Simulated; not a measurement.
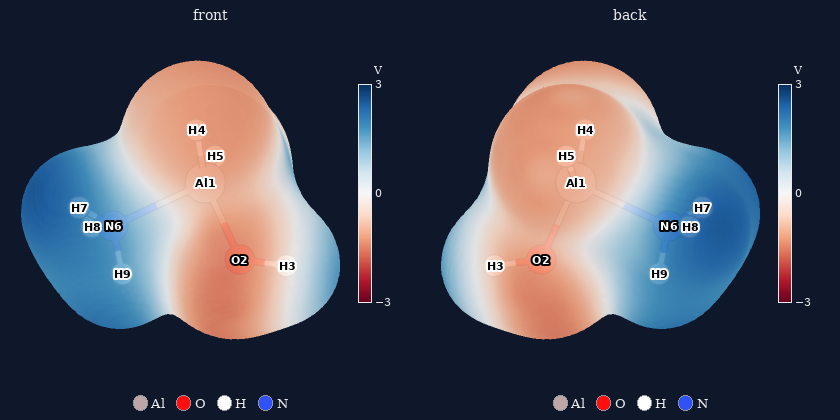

AlH₆NO. The electrostatic potential painted on the density surface at 0.002 e/bohr³, seen from the front and from behind; red is negative and blue positive.

These are results of an electronic-structure code, RKS revPBE/def2-SVP, not measurements.

```xyz
9

Al   -0.0805    0.1554    0.2748
O    -0.4897   -0.2781    1.9429
H    -0.7390   -1.1795    2.1971
H     1.4022   -0.2182   -0.2580
H    -1.2902    0.2431   -0.7982
N     0.1523    2.1489    0.8617
H     1.0893    2.5463    0.7078
H    -0.5357    2.8011    0.4606
H    -0.0114    2.1066    1.8806
```

Q: Where is the surface potential most negative and most positive?

A: The most negative region (about −1.5 V) lies over O2, the most positive (about +2.5 V) over H7 and H8. O2 is a likely acceptor of a hydrogen bond.

Time and hardware: the revPBE/def2-SVP relaxation behind this (9 atoms in its input) took 30 s of wall time on one thread of Arm Neoverse V1, with a peak memory of 0.13 GiB. The host was shared with other jobs. The program was a development build.
